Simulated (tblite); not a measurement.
# C$_{4}$H$_{12}$O$_{4}$Si: geometry relaxation

System: C$_{4}$H$_{12}$O$_{4}$Si, SMILES CO[Si](OC)(OC)OC.
Method: GFN2-xTB geometry optimisation, gas phase (tblite 0.8.0).

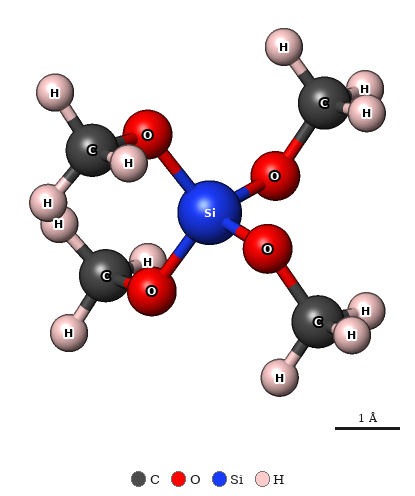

The structure as given in the input (ball-and-stick view, seen on its broad side).

Input
```
{"job": {"xc": "GFN2-xTB", "basis": "xTB", "kind": "relax"}, "charge": 0, "multiplicity": 1}
C     -0.574400    -0.328200    -2.559900
O      0.319100     0.222500    -1.624400
Si     0.008700    -0.003800     0.001600
O      1.274700     0.565000     0.892700
C      2.570100     0.064100     0.610900
O     -0.232100    -1.616100     0.302400
C     -0.656300    -1.993200     1.597300
O     -1.368100     0.843900     0.405700
C     -1.328300     2.251800     0.348600
H     -0.625800    -1.419800    -2.489000
H     -1.590300     0.095900    -2.443100
H     -0.229900    -0.067200    -3.558600
H      2.878700     0.350100    -0.398100
H      2.631200    -1.022500     0.725100
H      3.272200     0.527300     1.310600
H     -0.729500    -3.087300     1.639400
H     -1.649400    -1.589700     1.830900
H      0.060500    -1.694700     2.369600
H     -1.104000     2.615600    -0.657000
H     -0.608500     2.663800     1.073100
H     -2.327700     2.639500     0.621800
```

The first line tells a small driver script what to run in tblite; the rest is the geometry in Å.

Hardware: 1 CPU thread, shared host.

Command:
```bash
OMP_NUM_THREADS=1 python <driver script> task.json out
```

Output
```
step      E/eV     max force
  0    -893.29330    1.327
  1    -893.37750    0.738
  2    -893.42782    0.511
  3    -893.44855    0.374
  4    -893.46316    0.240
  5    -893.47497    0.236
  6    -893.48909    0.255
  7    -893.49892    0.227
  8    -893.50790    0.181
  9    -893.51637    0.179
 10    -893.52358    0.203
 11    -893.52863    0.153
 12    -893.53275    0.140
 13    -893.53762    0.197
 14    -893.54305    0.181
 15    -893.54669    0.124
 16    -893.54851    0.106
 17    -893.54981    0.094
 18    -893.55145    0.115
 19    -893.55375    0.142
 20    -893.55587    0.117
 21    -893.55721    0.074
 22    -893.55804    0.056
 23    -893.55874    0.050
 24    -893.55926    0.039
 25    -893.55926    0.039
 26    -893.55938    0.023
 27    -893.55947    0.016
 28    -893.55950    0.013
 29    -893.55954    0.013
 30    -893.55957    0.013
 31    -893.55960    0.012
 32    -893.55964    0.017
 33    -893.55969    0.018
 34    -893.55977    0.028
 35    -893.55990    0.042
 36    -893.56006    0.046
 37    -893.56023    0.037
 38    -893.56039    0.025
 39    -893.56055    0.033
 40    -893.56074    0.037
 41    -893.56099    0.033
 42    -893.56135    0.040
 43    -893.56185    0.048
 44    -893.56256    0.069
 45    -893.56346    0.079
 46    -893.56443    0.073
 47    -893.56523    0.078
 48    -893.56581    0.064
 49    -893.56626    0.083
 50    -893.56688    0.081
 51    -893.56767    0.065
 52    -893.56852    0.061
 53    -893.56897    0.058
 54    -893.56951    0.051
 55    -893.56982    0.054
 56    -893.57005    0.037
 57    -893.57023    0.025
 58    -893.57045    0.033
 59    -893.57062    0.044
 60    -893.57091    0.051
 61    -893.57110    0.036
 62    -893.57122    0.025
 63    -893.57138    0.049
 64    -893.57156    0.046
 65    -893.57195    0.026
 66    -893.57203    0.018
 67    -893.57211    0.017
 68    -893.57216    0.014
 69    -893.57218    0.008
 70    -893.57219    0.010
 71    -893.57220    0.009
 72    -893.57222    0.008
 73    -893.57224    0.009
 74    -893.57225    0.009
 75    -893.57227    0.007
 76    -893.57228    0.007
 77    -893.57229    0.006
 78    -893.57229    0.005
 79    -893.57230    0.004
 80    -893.57230    0.005
 81    -893.57231    0.007
 82    -893.57232    0.009
 83    -893.57233    0.010
 84    -893.57236    0.010
 85    -893.57239    0.013
 86    -893.57244    0.019
 87    -893.57250    0.021
 88    -893.57256    0.021
 89    -893.57262    0.020
 90    -893.57271    0.022
 91    -893.57280    0.021
 92    -893.57287    0.019
 93    -893.57292    0.014
 94    -893.57296    0.010
 95    -893.57299    0.009
 96    -893.57301    0.007
 97    -893.57302    0.004
```

Trajectory as extended XYZ (Å, eV, eV/Å), 12 frames, from step=0 to step=97
```
21
Properties=species:S:1:pos:R:3:forces:R:3 step=0 energy=-893.29330
C    -0.5744   -0.3282   -2.5599   -0.4650   0.1040  -0.4080
O     0.3191    0.2225   -1.6244   -0.2320  -0.5490   1.1860
Si    0.0087   -0.0038    0.0016   -0.3280   0.1530  -0.3390
O     1.2747    0.5650    0.8927   -0.2370  -0.4470  -0.7340
C     2.5701    0.0641    0.6109    0.3720   0.3230   0.1750
O    -0.2321   -1.6161    0.3024   -0.1700   0.9880   0.1900
C    -0.6563   -1.9932    1.5973   -0.1810  -0.6000   0.2210
O    -1.3681    0.8439    0.4057    1.1330  -0.2880  -0.1050
C    -1.3283    2.2518    0.3486   -0.6040   0.5400   0.4070
H    -0.6258   -1.4198   -2.4890   -0.0080   0.1900   0.1530
H    -1.5903    0.0959   -2.4431    0.3660  -0.2420   0.1150
H    -0.2299   -0.0672   -3.5586    0.2000   0.0850  -0.0530
H     2.8787    0.3501   -0.3981   -0.1290  -0.1560   0.0250
H     2.6312   -1.0225    0.7251   -0.1660   0.1300  -0.0840
H     3.2722    0.5273    1.3106   -0.1710   0.0010   0.0790
H    -0.7295   -3.0873    1.6394    0.0580   0.1080  -0.2530
H    -1.6494   -1.5897    1.8309    0.2900   0.1040  -0.0830
H     0.0605   -1.6947    2.3696   -0.0970   0.2050  -0.1650
H    -1.1040    2.6156   -0.6570    0.1810  -0.1270   0.0700
H    -0.6085    2.6638    1.0731   -0.0860  -0.2040  -0.3350
H    -2.3277    2.6395    0.6218    0.2740  -0.3180  -0.0630
21
Properties=species:S:1:pos:R:3:forces:R:3 step=8 energy=-893.50790
C    -0.5821   -0.3421   -2.5800    0.0790  -0.0180   0.0560
O     0.3131    0.1165   -1.5916   -0.0910  -0.0130   0.0500
Si   -0.0024   -0.0002   -0.0006    0.0120   0.0060  -0.0020
O     1.2902    0.5738    0.8028   -0.0330  -0.0570  -0.0910
C     2.5950    0.0808    0.5995   -0.0670   0.0350   0.0020
O    -0.3140   -1.5624    0.3253    0.0120   0.1070   0.0430
C    -0.6764   -2.0096    1.6120   -0.0220   0.0340  -0.0860
O    -1.2971    0.8690    0.4625    0.1260   0.0380  -0.0600
C    -1.3380    2.2758    0.3681    0.0230  -0.0780   0.0370
H    -0.6529   -1.4278   -2.5074   -0.0450   0.0020  -0.1730
H    -1.5796    0.0834   -2.4332    0.1100   0.0030  -0.0490
H    -0.1741   -0.0357   -3.5440   -0.0760  -0.0730   0.0110
H     2.9144    0.3283   -0.4140    0.1360   0.0030   0.0900
H     2.6211   -1.0059    0.7188    0.0210   0.0760   0.0250
H     3.2314    0.5569    1.3456    0.0640  -0.0200  -0.0860
H    -0.7117   -3.0983    1.5642   -0.0470   0.0430   0.1160
H    -1.6506   -1.5903    1.8656   -0.0190  -0.1500   0.0990
H     0.0504   -1.6767    2.3598   -0.0460  -0.1050  -0.0800
H    -1.0891    2.6081   -0.6454   -0.1000  -0.0430   0.1060
H    -0.6045    2.6963    1.0580   -0.1250   0.1150   0.0010
H    -2.3520    2.5769    0.6336    0.0860   0.0940  -0.0080
21
Properties=species:S:1:pos:R:3:forces:R:3 step=17 energy=-893.54981
C    -0.5769   -0.3648   -2.6095    0.0280  -0.0020   0.0240
O     0.3090    0.0491   -1.5967   -0.0620  -0.0090  -0.0150
Si   -0.0004    0.0015   -0.0020    0.0030  -0.0120   0.0210
O     1.3192    0.5937    0.7404    0.0060  -0.0490  -0.0170
C     2.6275    0.0970    0.5938   -0.0270  -0.0080  -0.0090
O    -0.3778   -1.5412    0.3452    0.0140   0.0080   0.0490
C    -0.7055   -2.0312    1.6233    0.0130   0.0280  -0.0160
O    -1.2540    0.9025    0.5061    0.0120   0.0490  -0.0340
C    -1.3472    2.3025    0.3931    0.0250  -0.0330  -0.0190
H    -0.6821   -1.4510   -2.5976   -0.0080   0.0250   0.0070
H    -1.5585    0.0878   -2.4582   -0.0130  -0.0220  -0.0820
H    -0.1579   -0.0460   -3.5647   -0.0140   0.0140   0.0230
H     3.0076    0.3273   -0.4028   -0.0020  -0.0180   0.0140
H     2.6366   -0.9856    0.7356    0.0860   0.0240   0.0040
H     3.2512    0.5799    1.3468   -0.0190  -0.0120   0.0050
H    -0.7306   -3.1197    1.5662    0.0190   0.0080  -0.0190
H    -1.6830   -1.6563    1.9306    0.0250   0.0050   0.0090
H     0.0435   -1.7118    2.3505   -0.0480  -0.0550   0.0510
H    -1.1215    2.6115   -0.6297   -0.0280   0.0770   0.0460
H    -0.6426    2.7814    1.0746   -0.0020   0.0050  -0.0300
H    -2.3655    2.5903    0.6546   -0.0100  -0.0220  -0.0090
21
Properties=species:S:1:pos:R:3:forces:R:3 step=26 energy=-893.55938
C    -0.5831   -0.3708   -2.6270   -0.0010   0.0030   0.0020
O     0.2857    0.0353   -1.6000    0.0080   0.0110  -0.0030
Si   -0.0010    0.0004   -0.0016   -0.0010   0.0020   0.0020
O     1.3330    0.5762    0.7239   -0.0050   0.0130   0.0180
C     2.6469    0.0959    0.5935   -0.0010  -0.0040  -0.0010
O    -0.3832   -1.5336    0.3709    0.0050  -0.0140  -0.0140
C    -0.7125   -2.0437    1.6381    0.0030   0.0060   0.0030
O    -1.2394    0.9244    0.4997   -0.0060   0.0030  -0.0040
C    -1.3528    2.3214    0.3958    0.0010   0.0020  -0.0030
H    -0.6910   -1.4562   -2.6222   -0.0050  -0.0040  -0.0060
H    -1.5687    0.0814   -2.5040   -0.0150  -0.0030  -0.0010
H    -0.1482   -0.0452   -3.5725    0.0160  -0.0130  -0.0010
H     3.0353    0.3243   -0.3996    0.0070   0.0030  -0.0090
H     2.6828   -0.9842    0.7445    0.0070  -0.0170   0.0000
H     3.2541    0.5911    1.3519    0.0010   0.0160  -0.0050
H    -0.7348   -3.1312    1.5584   -0.0160   0.0040  -0.0090
H    -1.6894   -1.6738    1.9517   -0.0090  -0.0040   0.0010
H     0.0293   -1.7465    2.3813    0.0090  -0.0010   0.0150
H    -1.1431    2.6551   -0.6222   -0.0010   0.0000  -0.0050
H    -0.6525    2.8096    1.0750   -0.0030  -0.0040   0.0040
H    -2.3761    2.5870    0.6638    0.0050   0.0000   0.0150
21
Properties=species:S:1:pos:R:3:forces:R:3 step=35 energy=-893.55990
C    -0.5817   -0.3726   -2.6269    0.0060  -0.0060  -0.0020
O     0.2837    0.0402   -1.5993    0.0170  -0.0090  -0.0220
Si   -0.0007    0.0017   -0.0012    0.0020  -0.0090   0.0080
O     1.3323    0.5731    0.7294    0.0090   0.0310   0.0050
C     2.6476    0.0979    0.5926    0.0000  -0.0020  -0.0080
O    -0.3776   -1.5329    0.3717   -0.0180  -0.0340  -0.0160
C    -0.7145   -2.0431    1.6369   -0.0030   0.0050   0.0010
O    -1.2422    0.9233    0.4948   -0.0150   0.0110   0.0220
C    -1.3531    2.3209    0.3981    0.0060   0.0030  -0.0010
H    -0.6922   -1.4578   -2.6178    0.0090  -0.0040   0.0120
H    -1.5684    0.0796   -2.5107    0.0000   0.0110  -0.0080
H    -0.1393   -0.0551   -3.5717   -0.0050  -0.0020  -0.0050
H     3.0302    0.3236   -0.4036   -0.0020   0.0060  -0.0090
H     2.6892   -0.9821    0.7463    0.0060  -0.0010   0.0100
H     3.2565    0.6007    1.3447    0.0000   0.0010  -0.0030
H    -0.7461   -3.1299    1.5531   -0.0020  -0.0010  -0.0010
H    -1.6901   -1.6684    1.9489   -0.0080   0.0070  -0.0020
H     0.0272   -1.7524    2.3831    0.0040  -0.0100   0.0080
H    -1.1484    2.6579   -0.6200   -0.0050   0.0050   0.0010
H    -0.6483    2.8044    1.0756    0.0110  -0.0010   0.0030
H    -2.3730    2.5882    0.6754   -0.0100  -0.0020   0.0050
21
Properties=species:S:1:pos:R:3:forces:R:3 step=44 energy=-893.56256
C    -0.5544   -0.3945   -2.6262   -0.0040  -0.0340  -0.0250
O     0.2915    0.0507   -1.5955    0.0140   0.0060  -0.0670
Si   -0.0004    0.0001    0.0010   -0.0030   0.0130  -0.0080
O     1.3257    0.5776    0.7398    0.0300   0.0160   0.0190
C     2.6470    0.1283    0.5750    0.0380  -0.0010  -0.0140
O    -0.3700   -1.5396    0.3624   -0.0030  -0.0250   0.0160
C    -0.7440   -2.0449    1.6195   -0.0300  -0.0120   0.0190
O    -1.2482    0.9148    0.4945   -0.0500   0.0260   0.0220
C    -1.3504    2.3157    0.4317    0.0160   0.0170   0.0080
H    -0.6847   -1.4749   -2.5623   -0.0240  -0.0260  -0.0040
H    -1.5350    0.0823   -2.5650    0.0120   0.0050   0.0340
H    -0.0870   -0.1385   -3.5780    0.0400   0.0180   0.0340
H     2.9857    0.3229   -0.4427    0.0120  -0.0150  -0.0260
H     2.7259   -0.9425    0.7744   -0.0280   0.0020  -0.0130
H     3.2753    0.6736    1.2797   -0.0280   0.0350   0.0210
H    -0.8414   -3.1267    1.5266    0.0070  -0.0170  -0.0380
H    -1.6985   -1.6172    1.9258   -0.0190   0.0170   0.0310
H     0.0065   -1.8123    2.3784    0.0000   0.0240  -0.0340
H    -1.2000    2.6752   -0.5890    0.0060  -0.0310   0.0150
H    -0.6028    2.7744    1.0791    0.0140   0.0260   0.0020
H    -2.3497    2.5925    0.7706    0.0020  -0.0410   0.0060
21
Properties=species:S:1:pos:R:3:forces:R:3 step=52 energy=-893.56852
C    -0.5071   -0.4403   -2.6236   -0.0160  -0.0070  -0.0180
O     0.3117    0.0494   -1.5914    0.0050  -0.0190  -0.0360
Si    0.0008   -0.0001    0.0016   -0.0230   0.0190  -0.0060
O     1.3191    0.5964    0.7375    0.0220  -0.0040   0.0070
C     2.6469    0.1826    0.5391    0.0400  -0.0060   0.0010
O    -0.3782   -1.5413    0.3463   -0.0180  -0.0050   0.0270
C    -0.8022   -2.0444    1.5885   -0.0050  -0.0190   0.0300
O    -1.2491    0.9026    0.5116   -0.0200   0.0420   0.0230
C    -1.3397    2.3058    0.4949   -0.0010   0.0170  -0.0110
H    -0.6888   -1.5080   -2.4897    0.0090   0.0260  -0.0220
H    -1.4671    0.0813   -2.6303    0.0110  -0.0140  -0.0170
H     0.0128   -0.2648   -3.5672   -0.0120  -0.0140   0.0380
H     2.9341    0.3112   -0.5055    0.0020   0.0090   0.0140
H     2.7674   -0.8692    0.8082    0.0060   0.0120   0.0040
H     3.2790    0.8001    1.1780    0.0090  -0.0020  -0.0080
H    -0.9876   -3.1120    1.4636   -0.0060   0.0120  -0.0080
H    -1.7162   -1.5441    1.9126    0.0160  -0.0110  -0.0190
H    -0.0322   -1.8937    2.3487   -0.0080  -0.0020  -0.0090
H    -1.2734    2.6815   -0.5297   -0.0150   0.0000   0.0400
H    -0.5322    2.7486    1.0821   -0.0520  -0.0280  -0.0140
H    -2.3068    2.5754    0.9243    0.0560  -0.0060  -0.0150
21
Properties=species:S:1:pos:R:3:forces:R:3 step=61 energy=-893.57110
C    -0.4604   -0.4918   -2.6241   -0.0020   0.0010  -0.0090
O     0.3223    0.0442   -1.5868   -0.0100  -0.0110  -0.0140
Si    0.0004    0.0034    0.0048   -0.0050  -0.0050  -0.0010
O     1.3183    0.6065    0.7393    0.0090   0.0000  -0.0130
C     2.6548    0.2408    0.5026    0.0110  -0.0060  -0.0030
O    -0.3854   -1.5384    0.3387   -0.0100  -0.0130   0.0100
C    -0.8654   -2.0450    1.5583    0.0010  -0.0050   0.0130
O    -1.2537    0.8952    0.5259    0.0150   0.0330  -0.0020
C    -1.3319    2.2983    0.5618    0.0030   0.0150  -0.0020
H    -0.6959   -1.5380   -2.4269    0.0080   0.0040   0.0060
H    -1.3932    0.0666   -2.7253   -0.0110   0.0000  -0.0050
H     0.1166   -0.4095   -3.5454    0.0090   0.0020  -0.0070
H     2.8853    0.3010   -0.5611    0.0000   0.0020  -0.0100
H     2.8373   -0.7794    0.8456    0.0070  -0.0130   0.0010
H     3.2898    0.9313    1.0574   -0.0080   0.0200   0.0170
H    -1.1488   -3.0843    1.3929   -0.0070  -0.0160  -0.0090
H    -1.7300   -1.4738    1.8967   -0.0060  -0.0010  -0.0030
H    -0.0883   -1.9951    2.3234    0.0060  -0.0020   0.0200
H    -1.3632    2.7051   -0.4513    0.0070   0.0050   0.0020
H    -0.4700    2.7150    1.0833   -0.0010   0.0070  -0.0010
H    -2.2476    2.5649    1.0896   -0.0150  -0.0170   0.0100
21
Properties=species:S:1:pos:R:3:forces:R:3 step=70 energy=-893.57219
C    -0.4515   -0.5063   -2.6307    0.0000  -0.0020  -0.0020
O     0.3183    0.0383   -1.5890   -0.0030  -0.0040   0.0010
Si    0.0003    0.0016    0.0037    0.0010   0.0000   0.0010
O     1.3224    0.6036    0.7307    0.0020   0.0000   0.0000
C     2.6627    0.2545    0.4926    0.0020   0.0010   0.0010
O    -0.3915   -1.5378    0.3440   -0.0020   0.0010  -0.0010
C    -0.8837   -2.0499    1.5567   -0.0020   0.0010   0.0000
O    -1.2450    0.9026    0.5286    0.0010   0.0020  -0.0010
C    -1.3293    2.3044    0.5797   -0.0020   0.0020   0.0030
H    -0.6977   -1.5474   -2.4210    0.0010  -0.0020  -0.0030
H    -1.3784    0.0577   -2.7570    0.0000  -0.0020   0.0030
H     0.1423   -0.4422   -3.5430    0.0000  -0.0010  -0.0050
H     2.8868    0.3002   -0.5733    0.0020   0.0050   0.0000
H     2.8643   -0.7566    0.8528    0.0000  -0.0010  -0.0010
H     3.2863    0.9666    1.0338    0.0050   0.0020   0.0000
H    -1.1875   -3.0817    1.3767    0.0010   0.0000  -0.0020
H    -1.7384   -1.4666    1.8997   -0.0040   0.0000   0.0000
H    -0.1082   -2.0255    2.3253    0.0000   0.0020   0.0000
H    -1.3848    2.7221   -0.4279    0.0020  -0.0030  -0.0020
H    -0.4601    2.7234    1.0872    0.0020  -0.0060   0.0040
H    -2.2363    2.5559    1.1300   -0.0060   0.0070   0.0030
21
Properties=species:S:1:pos:R:3:forces:R:3 step=79 energy=-893.57230
C    -0.4573   -0.5029   -2.6322    0.0000  -0.0010   0.0000
O     0.3167    0.0349   -1.5899   -0.0030   0.0010   0.0000
Si    0.0002    0.0019    0.0032    0.0010  -0.0020   0.0000
O     1.3239    0.6028    0.7287   -0.0010  -0.0010   0.0010
C     2.6641    0.2494    0.4966   -0.0010   0.0010  -0.0010
O    -0.3941   -1.5364    0.3454    0.0030  -0.0030  -0.0010
C    -0.8786   -2.0499    1.5604   -0.0010   0.0010  -0.0010
O    -1.2443    0.9044    0.5285    0.0030   0.0010  -0.0030
C    -1.3303    2.3062    0.5741    0.0010   0.0010   0.0000
H    -0.6961   -1.5478   -2.4325    0.0020   0.0000   0.0020
H    -1.3883    0.0567   -2.7461    0.0000  -0.0030   0.0020
H     0.1299   -0.4259   -3.5480   -0.0010   0.0010   0.0000
H     2.8962    0.3054   -0.5672    0.0000   0.0030  -0.0010
H     2.8586   -0.7666    0.8472   -0.0010   0.0010  -0.0010
H     3.2880    0.9526    1.0495   -0.0020  -0.0010   0.0000
H    -1.1689   -3.0862    1.3840    0.0010   0.0010   0.0020
H    -1.7408   -1.4766    1.9018   -0.0030   0.0000  -0.0020
H    -0.1031   -2.0121    2.3286   -0.0010   0.0000  -0.0010
H    -1.3727    2.7202   -0.4357    0.0030   0.0010   0.0000
H    -0.4675    2.7265    1.0915    0.0010  -0.0020   0.0020
H    -2.2445    2.5603    1.1117    0.0000  -0.0020   0.0010
21
Properties=species:S:1:pos:R:3:forces:R:3 step=88 energy=-893.57256
C    -0.4556   -0.5168   -2.6317    0.0060   0.0010  -0.0010
O     0.3146    0.0302   -1.5914    0.0050   0.0020  -0.0080
Si    0.0005   -0.0002    0.0017   -0.0030   0.0040  -0.0080
O     1.3233    0.6036    0.7263   -0.0050   0.0000   0.0040
C     2.6656    0.2611    0.4903   -0.0050  -0.0020  -0.0010
O    -0.3970   -1.5379    0.3428    0.0030  -0.0010  -0.0040
C    -0.8911   -2.0469    1.5555    0.0040   0.0000   0.0000
O    -1.2431    0.9045    0.5245   -0.0050   0.0000  -0.0010
C    -1.3214    2.3062    0.5851    0.0000  -0.0040   0.0080
H    -0.6834   -1.5643   -2.4316    0.0070   0.0070   0.0050
H    -1.3929    0.0326   -2.7452    0.0050  -0.0010   0.0030
H     0.1312   -0.4330   -3.5469   -0.0090  -0.0060  -0.0120
H     2.8964    0.3295   -0.5730    0.0000  -0.0040  -0.0040
H     2.8660   -0.7565    0.8318    0.0050  -0.0080  -0.0060
H     3.2864    0.9623    1.0491   -0.0070   0.0070   0.0040
H    -1.1769   -3.0849    1.3831   -0.0010  -0.0060  -0.0080
H    -1.7582   -1.4744    1.8856    0.0030   0.0020   0.0050
H    -0.1211   -2.0033    2.3284   -0.0050   0.0020   0.0200
H    -1.3547    2.7332   -0.4198    0.0050  -0.0070   0.0090
H    -0.4602    2.7143    1.1147    0.0040   0.0050  -0.0040
H    -2.2375    2.5576    1.1202   -0.0070   0.0080  -0.0010
21
Properties=species:S:1:pos:R:3:forces:R:3 step=97 energy=-893.57302
C    -0.4502   -0.5392   -2.6322    0.0010   0.0000   0.0020
O     0.3158    0.0257   -1.5980   -0.0010   0.0000   0.0000
Si   -0.0005   -0.0022   -0.0047    0.0010   0.0010   0.0000
O     1.3198    0.6020    0.7237    0.0010   0.0030  -0.0010
C     2.6653    0.2795    0.4789   -0.0010  -0.0010  -0.0010
O    -0.3976   -1.5393    0.3399    0.0000   0.0010   0.0010
C    -0.9104   -2.0410    1.5482    0.0000   0.0000   0.0010
O    -1.2439    0.9038    0.5177    0.0000   0.0000  -0.0020
C    -1.3064    2.3049    0.6063    0.0000  -0.0010   0.0010
H    -0.6552   -1.5899   -2.4255    0.0010   0.0000  -0.0010
H    -1.3990   -0.0091   -2.7400    0.0020   0.0000  -0.0010
H     0.1268   -0.4481   -3.5531    0.0000   0.0010   0.0010
H     2.8935    0.3700   -0.5834   -0.0020   0.0010  -0.0030
H     2.8797   -0.7419    0.8003   -0.0020  -0.0030   0.0000
H     3.2773    0.9785    1.0501    0.0010   0.0000  -0.0010
H    -1.1878   -3.0819    1.3783   -0.0010  -0.0020  -0.0010
H    -1.7859   -1.4699    1.8581   -0.0030   0.0000   0.0000
H    -0.1566   -1.9866    2.3364    0.0020  -0.0010   0.0030
H    -1.3196    2.7520   -0.3900   -0.0010  -0.0010   0.0010
H    -0.4471    2.6916    1.1548    0.0020   0.0020   0.0010
H    -2.2268    2.5581    1.1335   -0.0020   0.0000  -0.0010
```

Summary

| quantity | value |
| --- | --- |
| outcome | converged |
| total energy | −893.5730 eV |
| wall time | 0.69 s |
| peak memory | 0.18 GiB |

Hardware used: one thread of Arm Neoverse V2. The machine was shared with other jobs.
